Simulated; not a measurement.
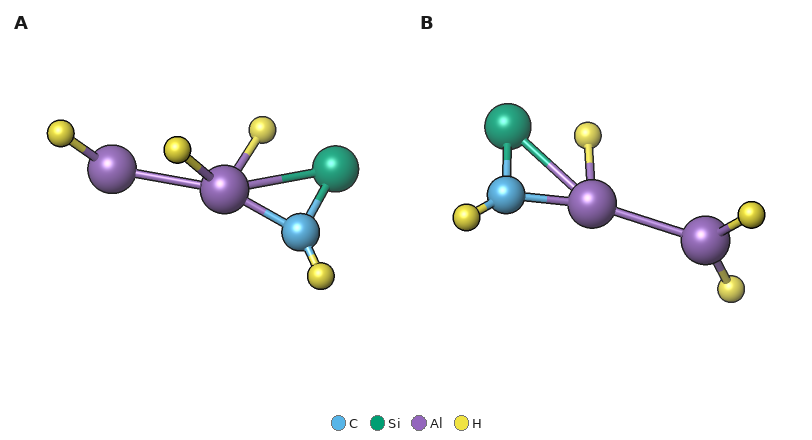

2 stationary structures of one formula. Geometries: PBE-D4/def2-SVP. Electronic energies: PBE-D4/def2-SVP, without zero-point energy. No frequency run is at hand to confirm each as a minimum. Each is one conformer, not always the lowest.

> Which is lowest in energy, and by how much?

B is lowest (Cs); A lies 17.0 kcal/mol above it (C1).

Time and hardware: of two timed runs behind this (inputs of 8 atoms), the shorter took 15 s of wall time and the longer 19 s, on 2 threads of AMD EPYC 7R13. The hosts were shared with other jobs. The program was a development build.
